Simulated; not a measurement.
# What SrZrO3 (model cell, started as cubic perovskite with Zr in the octahedra) distorts into

Wanted: the energy along a soft mode of SrZrO3 (model cell, started as cubic perovskite with Zr in the octahedra) and the structure at the end.

Calculated with an electronic-structure code; DFT PBEsol, scalar-relativistic, plane waves, PAW; PAW set soft_1.

The structure was built from a prototype and need not be the compound's stable phase.

### Step 1. Set-up

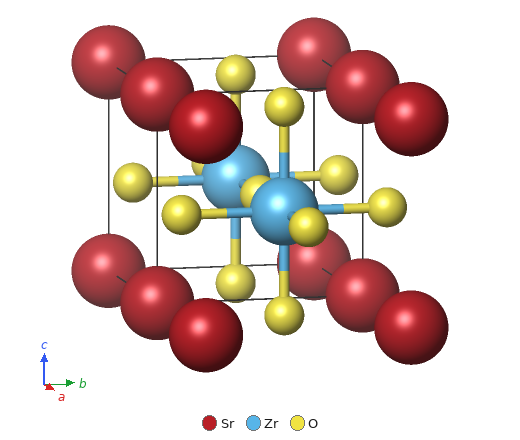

The cell as given, slightly off an axis (strontium red, zirconium blue, oxygen yellow). 2×1×1 cells are drawn. Some periodic images of atoms are drawn too.

### Step 2. Phonons on a q mesh

The cell comes from relaxations at this level that are not shown. Stability and thermal properties need the whole zone. Linear response on a 4×4×4 q mesh gives force constants as far as a supercell of that size would, and the tensors from the zone-centre run are typed in so that the long-range dipole term is interpolated apart.

The input, input.yaml:

```yaml
crystal:
  lattice:
    - [4.1298466918, 0.0, 0.0]
    - [0.0, 4.1298466918, 0.0]
    - [0.0, 0.0, 4.1298466918]
  atoms:
    - { symbol: Sr, position: [0.0, 0.0, 0.0] }
    - { symbol: Zr, position: [0.5, 0.5, 0.5] }
    - { symbol: O, position: [0.5, 0.5, 0.0] }
    - { symbol: O, position: [0.5, 0.0, 0.5] }
    - { symbol: O, position: [0.0, 0.5, 0.5] }
kpoints:
  mp_grid: { grid: [8, 8, 8] }
hamiltonian:
  xc: pbesol
  pseudopotentials: { kind: paw, paw: { folder: soft_1 }, xc_functional: pbe }
scf:
  occupations: { method: fixed }
output:
  eigenvalues: true
phonons:
  method: dfpt
  qmesh: [4, 4, 4]
  temperatures: { t_max: 1000, t_step: 50 }
  qpath:
    path:
      - [[0.0, 0.0, 0.0], [0.0, 0.5, 0.0], [0.5, 0.5, 0.0], [0.0, 0.0, 0.0], [0.5, 0.5, 0.5], [0.0, 0.5, 0.0]]
      - [[0.5, 0.5, 0.5], [0.5, 0.5, 0.0]]
    npoints: 10
  non_analytic_term:
    high_frequency_dielectric_tensor: [[4.6311, 0.0, 0.0], [0.0, 4.6311, 0.0], [0.0, 0.0, 4.6311]]
    born_effective_charges:
      - { species: Sr, tensor: [[2.5774, 0.0, 0.0], [0.0, 2.5774, 0.0], [0.0, 0.0, 2.5774]] }
      - { species: Zr, tensor: [[6.0041, 0.0, 0.0], [0.0, 6.0041, 0.0], [0.0, 0.0, 6.0041]] }
      - { species: O, tensor: [[-1.8583, 0.0, 0.0], [0.0, -1.8583, 0.0], [0.0, 0.0, -4.8648]] }
      - { species: O, tensor: [[-1.8583, 0.0, 0.0], [0.0, -4.8648, 0.0], [0.0, 0.0, -1.8583]] }
      - { species: O, tensor: [[-4.8648, 0.0, 0.0], [0.0, -1.8583, 0.0], [0.0, 0.0, -1.8583]] }
    source: "zone-centre run at this cell"
```

Started as:

```console
dft run input.yaml --threads 4 --pin off --max-ram 16384MiB --backend cpu --events-out ev --progress --plain --runs-dir out
```

Numbers of over 12 decimals in the logs are rounded to 6 here.

Log:

```text
Engine: dft, aarch64-unknown-linux-gnu
Pseudopotentials: kind: paw
Pseudopotential: Sr, paw, valence charge 10, recommended cutoff 420 eV (normal), soft_1/Sr.paw
Pseudopotential: Zr, paw, valence charge 12, recommended cutoff 420 eV (normal), soft_1/Zr.paw
Pseudopotential: O, paw, valence charge 6, recommended cutoff 420 eV (normal), soft_1/O.paw
Functional definition: PBEsol
  exchange = pbesol_x
  correlation = pbesol_c
Crystal: 5 atoms, lattice volume = 70.437 Å³
Basis set: ecut = 420 eV, 1357 PW (Γ), exchange–correlation on 60×60×60 points (8 copies of the dense FFT grid, shifted against one another)
Bands: 25, of which v1, the nominal top of the filled ones, is band 20 counted from 1 (19 counted from 0)
Symmetry: 48 space group operations
k-points: 35 of 512
Non-local potential: Sr, projectors of the file, l = 0: 3, l = 1: 2, l = 2: 2
Non-local potential: Zr, projectors of the file, l = 0: 3, l = 1: 2, l = 2: 2, l = 3: 1
Non-local potential: O, projectors of the file, l = 0: 2, l = 1: 2, l = 2: 1
PAW form: soft (Blöchl's): semilocal exchange-correlation on the pseudo side does not see the compensation charge
PAW frozen core: Sr, regenerated for the run's functional, and the local potential with it (the file was generated under x = pbe(κ = 0.804, μ = 0.219515), c = pbe(β = 0.066725))
PAW frozen core: Zr, regenerated for the run's functional, and the local potential with it (the file was generated under x = pbe(κ = 0.804, μ = 0.219515), c = pbe(β = 0.066725))
PAW frozen core: O, regenerated for the run's functional, and the local potential with it (the file was generated under x = pbe(κ = 0.804, μ = 0.219515), c = pbe(β = 0.066725))
PAW one-centre angular grid: Sr, 110 points (default); XC on 64 Gauss nodes
PAW one-centre angular grid: Zr, 590 points (default); XC on 64 Gauss nodes
PAW one-centre angular grid: O, 110 points (default); XC on 64 Gauss nodes
Initial density: superposition of atomic densities (chi_scale 0.1, normalization cell, long waves kept (reshape's long-wave potential 0.00 eV rms))
Initial wavefunctions: pseudopotential atomic-orbital guess
Functional: x = pbesol(κ = 0.804, μ = 0.123457), c = pbesol(β = 0.046)
SCF iter   1: F=—  HF=-9312.569570 eV  |F-HF|=—  |Δ(HF+E_count)|=         —  Δρ=5.72e-2  dr2=1.54e0  ethr=3.10e-3  ⟨swp⟩=5.6  Hψ=4092  notcnv=0  defer=76
preconditioner: auto → Resta (q_TF=auto, 2.483 Å⁻¹)  ε∞=3.7  [insulator: Δε(μ)=2.670 eV  Ē_g=16.218 eV  n_scr=18 (ndim 8)  ℏωp=26.5 eV  f_vac=0.000  ε∞_Penn≈3.7]
SCF iter   2: F=—  HF=-9312.370894 eV  |F-HF|=—  |Δ(HF+E_count)|=   1.99e-1  Δρ=2.55e-2  dr2=4.20e-1  ethr=3.10e-3  ⟨swp⟩=3.1  Hψ=1828  notcnv=0  defer=84
SCF iter   3: F=—  HF=-9312.351373 eV  |F-HF|=—  |Δ(HF+E_count)|=   1.95e-2  Δρ=1.37e-2  dr2=8.99e-2  ethr=1.05e-3  ⟨swp⟩=2.5  Hψ=1440  notcnv=0  defer=91
SCF iter   4: F=—  HF=-9312.357301 eV  |F-HF|=—  |Δ(HF+E_count)|=   5.93e-3  Δρ=2.67e-3  dr2=3.30e-3  ethr=2.25e-4  ⟨swp⟩=2.6  Hψ=1594  notcnv=0  defer=95
SCF iter   5: F=—  HF=-9312.359463 eV  |F-HF|=—  |Δ(HF+E_count)|=   2.16e-3  Δρ=2.93e-4  dr2=5.13e-5  ethr=8.25e-6  ⟨swp⟩=2.5  Hψ=1611  notcnv=0  defer=97
SCF iter   6: F=—  HF=-9312.359524 eV  |F-HF|=—  |Δ(HF+E_count)|=   6.04e-5  Δρ=7.41e-5  dr2=5.62e-6  ethr=1.28e-7  ⟨swp⟩=2.2  Hψ=1498  notcnv=0  defer=91
SCF iter   7: F=—  HF=-9312.359529 eV  |F-HF|=—  |Δ(HF+E_count)|=   5.62e-6  Δρ=1.77e-5  dr2=2.63e-7  ethr=1.41e-8  ⟨swp⟩=2.2  Hψ=1342  notcnv=0  defer=82
SCF iter   8: F=—  HF=-9312.359530 eV  |F-HF|=—  |Δ(HF+E_count)|=   5.54e-7  Δρ=2.40e-6  dr2=2.84e-9  ethr=6.58e-10  ⟨swp⟩=2.2  Hψ=1428  notcnv=0  defer=68
SCF iter   9: F=—  HF=-9312.359530 eV  |F-HF|=—  |Δ(HF+E_count)|=   2.72e-9  Δρ=4.13e-7  dr2=1.05e-10  ethr=7.09e-12  ⟨swp⟩=2.3  Hψ=1555  notcnv=0  defer=68
SCF iter  10: F=-9312.359530 eV  HF=-9312.359530 eV  |F-HF|=1.82e-12  |Δ(HF+E_count)|=  3.09e-11  Δρ=5.50e-8  dr2=1.35e-12  ethr=1.00e-12  ⟨swp⟩=15.5  Hψ=6608  notcnv=0
SCF 1 converged in 10 iterations: F = -9312.359530 eV  dr2 = 1.35e-12
  greatest PAW one-centre occupation: 0.997 electrons in one spin orbital (limit 2), on the Zr atom at site 1 (counted from 0), in its partial waves of l = 0
NSCF: frozen V_eff on 35 k-points
NSCF: frozen V_eff on 125 k-points
DFPT response loops at q = (0, 0, 0) (fractional): preconditioner auto → none (the input reference at scf.mixing.eps_inf says where Resta's filter doesn't serve); β = 0.50; Broyden in place of MSR1
NSCF: frozen V_eff on 400 k-points
DFPT response loops at q = (0, 0, 0.25) (fractional): preconditioner auto → Resta (q_TF=auto, 2.483 Å⁻¹)  ε∞=4.3 (no band partly filled); β = 1.00, the filter's whole step (`scf.mixing.beta` (0.50) is not read by the response loops at its default; to damp them type it under 1.00, their step now; it binds the ground state too); Broyden in place of MSR1
NSCF: frozen V_eff on 250 k-points
DFPT response loops at q = (0, 0, -0.5) (fractional): mixed as the last ones told, above
NSCF: frozen V_eff on 640 k-points
DFPT response loops at q = (0, 0.25, 0.25) (fractional): mixed as the last ones told, above
NSCF: frozen V_eff on 400 k-points
DFPT response loops at q = (0, 0.25, -0.5) (fractional): mixed as the last ones told, above
NSCF: frozen V_eff on 250 k-points
DFPT response loops at q = (0, -0.5, -0.5) (fractional): mixed as the last ones told, above
NSCF: frozen V_eff on 1024 k-points
DFPT response loops at q = (0.25, 0.25, 0.25) (fractional): preconditioner auto → none (the input reference at scf.mixing.eps_inf says where Resta's filter doesn't serve); β = 0.50; Broyden in place of MSR1
NSCF: frozen V_eff on 640 k-points
DFPT response loops at q = (0.25, 0.25, -0.5) (fractional): preconditioner auto → Resta (q_TF=auto, 2.483 Å⁻¹)  ε∞=4.3 (no band partly filled); β = 1.00, the filter's whole step (`scf.mixing.beta` (0.50) is not read by the response loops at its default; to damp them type it under 1.00, their step now; it binds the ground state too); Broyden in place of MSR1
NSCF: frozen V_eff on 400 k-points
DFPT response loops at q = (0.25, -0.5, -0.5) (fractional): mixed as the last ones told, above
NSCF: frozen V_eff on 250 k-points
DFPT response loops at q = (-0.5, -0.5, -0.5) (fractional): preconditioner auto → none (the input reference at scf.mixing.eps_inf says where Resta's filter doesn't serve); β = 0.50; Broyden in place of MSR1
SCF converged after 10 iterations
Free energy (F): -9312.359530 eV
Harris-Foulkes:  -9312.359530 eV  (|F-HF|=1.82e-12)
Internal energy: -9312.359530 eV  (E = F + TS)
E sigma→0 (E₀):  -9312.359530 eV
Fermi energy:    9.033473 eV
--- Per-component energies (eV) ---
  E_band       = -169.887649
  E_kinetic    = 1056.531374
  E_local      = -2266.153362  (includes V_loc(G=0)·N_el)
  E_nonlocal   = 465.341637
  E_hartree    = 727.745161
  E_xc         = -542.580185
  E_vxc        = -613.924485  (∫ρ·V_xc dr)
  E_paw        = -6019.765130  (= ΣΔE_a)
  E_vpaw       = -267.175417  (= ΣTr[D̂ρ^β])
  E_aug_tail   = 0.002301  (compensation charges beyond the density's cutoff)
  E_ewald      = -2733.887259
  E_core_change = 0.405933  (= ΣΔE_core)
  E_smearing   = -0.000000  (= −TS)
  E_closure    = 0.000000  (closes the sum)
  Σ components = -9312.359530   (vs F -9312.359530, Δ=0.00e0)
--- Band table (eV; the first three rows and the last of 35) ---
  k-point 0: bands = [... 16 lower, 8.0039, 8.7720, 8.7720, 8.7720, 12.3463, 12.3463, 12.3463, 13.5476, ... 1 higher]
  k-point 1: bands = [... 16 lower, 7.8931, 8.2608, 8.7316, 8.7316, 12.4022, 12.7166, 12.7166, 13.8837, ... 1 higher]
  k-point 2: bands = [... 16 lower, 7.5184, 7.6487, 8.6749, 8.6749, 12.5489, 13.5882, 13.5882, 14.5580, ... 1 higher]
  k-point 34: bands = [... 16 lower, 5.5257, 9.0335, 9.0335, 9.0335, 15.1527, 15.1527, 15.1527, 16.4013, ... 1 higher]
--- Phonons (Γ-DFPT): 4 representative perturbations + reference (Σ response iterations 12) ---
  ASR residual: 1.432e-4 → 0.000e0 eV/Å²; symmetrization residual: 3.539e-6 eV/Å²
  ASR residual per site (eV/Å²): 1.43e-4 9.54e-5 8.52e-6 8.52e-6 8.52e-6
  Γ frequencies (cm⁻¹): -85.23 -85.23 -85.23 0.00 0.00 0.00 88.16 88.16 88.16 191.57 191.57 191.57 565.36 565.36 565.36
--- Phonons (arbitrary-q DFPT): 10 irreducible q on the 4×4×4 mesh ---
  q = [0.0000, 0.0000, 0.0000] (star 1, of the zone-centre solve; hermiticity 4.30e-7, symmetrization 1.31e-13): -85.23 -85.23 -85.23 0.00 0.00 0.00 88.16 88.16 88.16 191.57 191.57 191.57 565.36 565.36 565.36
  q = [0.0000, 0.0000, 0.2500] (star 6, 9 solved perturbations in 1560 linear systems a pass and spin channel, the states on 200 of 512 k-point pairs; hermiticity 2.25e-7, symmetrization 3.14e-14): -52.56 -52.56 48.22 48.22 112.58 122.35 146.43 146.43 171.10 197.92 197.92 373.92 561.50 561.50 771.99
  q = [0.0000, 0.0000, -0.5000] (star 3, 9 solved perturbations in 975 linear systems a pass and spin channel, the states on 125 of 512 k-point pairs; hermiticity 1.99e-7, symmetrization 3.16e-14): 30.71 30.71 56.56 56.56 138.10 146.28 162.51 162.51 209.82 226.49 226.49 407.61 557.25 557.25 779.25
  q = [0.0000, 0.2500, 0.2500] (star 12, 9 solved perturbations in 2460 linear systems a pass and spin channel, the states on 320 of 512 k-point pairs; hermiticity 2.69e-7, symmetrization 1.94e-14): -87.77 -39.38 10.00 72.88 108.41 138.79 160.29 175.50 199.61 245.05 283.61 374.70 557.71 594.31 792.99
  q = [0.0000, 0.2500, -0.5000] (star 12, 15 solved perturbations on 200 of 512 k-point pairs; hermiticity 2.01e-7, symmetrization 9.04e-15): -106.77 -8.90 31.55 46.87 121.82 149.25 184.78 188.00 226.26 288.84 308.04 396.36 553.53 599.05 803.87
  q = [0.0000, -0.5000, -0.5000] (star 3, 9 solved perturbations in 975 linear systems a pass and spin channel, the states on 125 of 512 k-point pairs; hermiticity 1.91e-7, symmetrization 1.89e-14): -171.50 -53.70 -53.70 58.62 135.82 179.97 179.97 226.07 226.07 356.69 356.69 372.49 549.43 612.54 821.64
  q = [0.2500, 0.2500, 0.2500] (star 8, 4 solved perturbations in 1376 linear systems a pass and spin channel, the states on 512 of 512 k-point pairs; hermiticity 2.02e-7, symmetrization 4.08e-14): -97.77 -73.10 -73.10 54.03 54.03 72.18 224.62 235.12 235.12 294.82 294.82 371.70 589.79 589.79 811.82
  q = [0.2500, 0.2500, -0.5000] (star 12, 9 solved perturbations in 2460 linear systems a pass and spin channel, the states on 320 of 512 k-point pairs; hermiticity 1.87e-7, symmetrization 4.49e-14): -125.11 -90.98 -69.31 44.51 46.26 75.33 227.75 244.50 293.73 313.06 314.71 385.35 585.17 599.11 823.36
  q = [0.2500, -0.5000, -0.5000] (star 6, 9 solved perturbations in 1560 linear systems a pass and spin channel, the states on 200 of 512 k-point pairs; hermiticity 1.69e-7, symmetrization 6.84e-15): -177.15 -112.74 -112.74 56.65 56.65 58.90 241.33 293.71 293.71 353.15 353.15 362.42 586.18 607.27 837.78
  q = [-0.5000, -0.5000, -0.5000] (star 1, 4 solved perturbations in 350 linear systems a pass and spin channel, the states on 125 of 512 k-point pairs; hermiticity 8.18e-8, symmetrization 3.48e-14): -182.74 -182.74 -182.74 55.62 55.62 55.62 317.63 317.63 317.63 351.93 351.93 351.93 601.90 601.90 850.54
  sum rule: each row above includes the acoustic sum rule's correction from the zone centre's row sums; it moved no ω² by more than (0.67 cm⁻¹)²
  mesh force constants: q→R imaginary residual 1.35e-18; ASR residual 1.432e-4 → 0.000e0 eV/Å²; symmetrization residual 2.132e-14 eV/Å²
  interpolated dispersion: 63 rows × 15 modes
  density of states and harmonic sums: on the 16×16×16 q-mesh, interpolated from the force constants of a 4×4×4 supercell (with the dipole–dipole term of supplied tensors)
  largest difference from the sums on the solved wave vectors: F 2.67e-3 eV, S 1.34e-5 and C_V 9.10e-6 eV/K
  zero-point energy: 0.238334 eV/cell   skipped modes (ω ≤ 0): 386, of them read as no rigid motion or as one in doubt: 383 (2.330e0 modes/cell left out, lowest -182.74 cm⁻¹)   left out of the sums: 1.55e-1 of the cell's modes: C_V's classical limit lies that fraction below 3 k_B per atom; for a crystal, a wire or a layer, F and S can be off by more, and a phonons.interpolated_qmesh denser along its periods is the remedy for the sampling
```

Wall time 12 min (4 threads of Arm Neoverse V1, shared host); peak memory 2.2 GiB; 45 min of CPU time.

Numbers from this step:

| Item | Value |
| --- | --- |
| gap on the k-mesh | 3.313 eV |
| volume per atom | 14.09 Å³ |
| sum-rule residual before enforcement | 1.43e-4 eV/Å² |
| lowest frequency on the path | -182.7 cm⁻¹ |
| point group | m-3m |
| highest frequency on the path or at a solved wavevector | 850.5 cm⁻¹ |
| highest optical mode at the zone centre (no LO-TO term) | 565.4 cm⁻¹ |
| lowest optical zone-centre mode | -85.23 cm⁻¹ |
| lowest mode on the q mesh (acoustic modes at Γ apart) | -182.7 cm⁻¹ |

Frequencies (cm⁻¹) solved at each irreducible wavevector; negative means imaginary. Frequencies by wavevector, by row:

```csv
q in reciprocal lattice units,star,mode 1,mode 2,mode 3,mode 4,mode 13,mode 14,mode 15
0 0 0,1,-85.2,-85.2,-85.2,0,565.4,565.4,565.4
0 0 0.25,6,-52.6,-52.6,48.2,48.2,561.5,561.5,772
0 0 -0.5,3,30.7,30.7,56.6,56.6,557.2,557.2,779.2
0 0.25 0.25,12,-87.8,-39.4,10,72.9,557.7,594.3,793
0 0.25 -0.5,12,-106.8,-8.9,31.6,46.9,553.5,599,803.9
0 -0.5 -0.5,3,-171.5,-53.7,-53.7,58.6,549.4,612.5,821.6
0.25 0.25 0.25,8,-97.8,-73.1,-73.1,54,589.8,589.8,811.8
0.25 0.25 -0.5,12,-125.1,-91,-69.3,44.5,585.2,599.1,823.4
0.25 -0.5 -0.5,6,-177.2,-112.7,-112.7,56.6,586.2,607.3,837.8
-0.5 -0.5 -0.5,1,-182.7,-182.7,-182.7,55.6,601.9,601.9,850.5
```

Interpolated from a 4×4×4 q mesh, with the LO-TO term (at Γ the limit along the path; where Γ stands inside the path, tables give the limit on arrival). Phonon branches along the path, in cm⁻¹:

```csv
point,branch 1,branch 2,branch 3,branch 4,branch 12,branch 13,branch 14,branch 15
Γ,-85,-85,0,0,343,565,565,760
X,31,31,57,57,408,557,557,779
M,-172,-54,-54,59,372,549,612,822
Γ,-85,-85,0,0,343,565,565,760
R,-183,-183,-183,56,352,602,602,850
X,31,31,57,57,408,557,557,779
jump to R,-183,-183,-183,56,352,602,602,850
M,-172,-54,-54,59,372,549,612,822
```

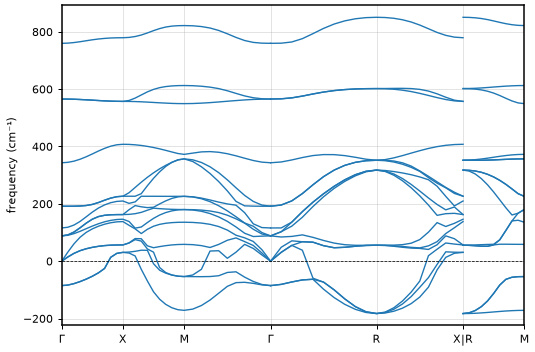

Phonon branches along the path.

Symmetry leaves 10 wavevectors to solve. The lowest mode among them, the acoustic zeros apart, lies at q = (-0.5, -0.5, -0.5) and is imaginary, 182.7i cm⁻¹, so the energy falls along it.

### Step 3. The mode frozen in, largest atomic shift 0 Å

The mode followed lies at q = (-0.5, -0.5, -0.5) with frequency 182.7i cm⁻¹ and is 3-fold degenerate, the softest among the wavevectors solved. At small amplitude the distorted cell has space group no. 74 by a symmetry search on the positions. The undistorted cell that holds it gives the zero of energy on the same k mesh.

System of this step: SrZrO3 (model cell, started as cubic perovskite with Zr in the octahedra). The structure is cubic, space group Pm-3m (No. 221). Conventional cell: a = 4.130 Å, b = 4.130 Å, c = 4.130 Å, α = 90.00°, β = 90.00°, γ = 90.00°. Nearest to Sr lie 12 O at 2.92 Å. Nearest to Zr lie 6 O at 2.06 Å. Nearest to O lie 2 Zr at 2.06 Å and 4 Sr at 2.92 Å. Farther neighbours and most contacts between anions are not listed.

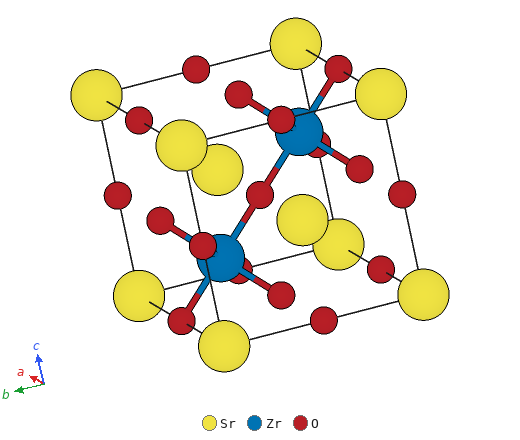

The cell of this step (strontium yellow, zirconium blue, oxygen red). Some periodic images of atoms are drawn too.

The input, input.yaml:

```yaml
crystal:
  lattice:
    - [4.1298466918, 4.1298466918, 0.0]
    - [4.1298466918, 0.0, 4.1298466918]
    - [4.1298466918, 0.0, -4.1298466918]
  atoms:
    - { symbol: Sr, position: [0.0, 0.5, 0.5] }
    - { symbol: Sr, position: [0.0, 0.0, 1.0] }
    - { symbol: Zr, position: [0.5, 0.25, 0.75] }
    - { symbol: Zr, position: [0.5, 0.75, 0.25] }
    - { symbol: O, position: [0.5, 0.5, 0.5] }
    - { symbol: O, position: [0.5, 0.0, 0.0] }
    - { symbol: O, position: [0.0, 0.5, 0.0] }
    - { symbol: O, position: [0.0, 0.0, 0.5] }
    - { symbol: O, position: [0.5, 0.5, 0.0] }
    - { symbol: O, position: [0.5, 0.0, 0.5] }
kpoints:
  mp_grid: { grid: [6, 6, 6] }
hamiltonian:
  xc: pbesol
  pseudopotentials: { kind: paw, paw: { folder: soft_1 }, xc_functional: pbe }
scf:
  occupations: { method: gaussian, width: 0.02 }
output:
  forces: true
  stress: true
  eigenvalues: true
```

Log:

```text
[...]
Crystal: 10 atoms, lattice volume = 140.874 Å³
Basis set: ecut = 420 eV, 2733 PW (Γ), exchange–correlation on 80×80×80 points (8 copies of the dense FFT grid, shifted against one another)
Bands: 50, of which v1, the nominal top of the filled ones, is band 40 counted from 1 (39 counted from 0)
Symmetry: 96 space group operations
[...]
k-points: 16 of 216
[...]
k-point 0: bands = [... 36 lower, 8.7720, 9.0335, 9.0335, 9.0335, 12.3464, 12.3464, 12.3464, 13.5477, ... 5 higher]
  k-point 1: bands = [... 36 lower, 8.5288, 8.8660, 8.8660, 8.9566, 12.6645, 12.6951, 12.6951, 13.9869, ... 5 higher]
  k-point 2: bands = [... 36 lower, 8.2401, 8.5041, 8.5041, 8.7529, 13.4070, 13.4070, 13.4799, 14.8630, ... 5 higher]
  k-point 15: bands = [... 36 lower, 8.0976, 8.3773, 8.5116, 8.7628, 13.3572, 14.4383, 14.9491, 14.9663, ... 5 higher]
[key lines of the parts left out:]
SCF converged after 8 iterations
Free energy (F): -18624.719160 eV
Fermi energy:    10.689932 eV
P = ⅓ Tr σ = 0.0050 GPa (0.050 kbar)
```

Run time: 2.3 s. Hardware: 4 threads; peak memory 0.51 GiB; 8.2 s of CPU time.

This step gave:

* pressure: 0.005029 GPa
* energy from the undistorted cell: 0 meV/atom

At this level the gap is 3.31 eV on the k-mesh of the self-consistent run, which can miss the band edges.

(Part 1 of 3 ends here.)

[Logs are printed without paths, hosts, clocks, repeated set-up lines and the standing remarks that a program may print on its own settings, such as how far it seeks lower states.]

[Hosts, paths, dates, database ids (printed as entryN), source tags and the programs' standing remarks are cut or masked in the printed files.]
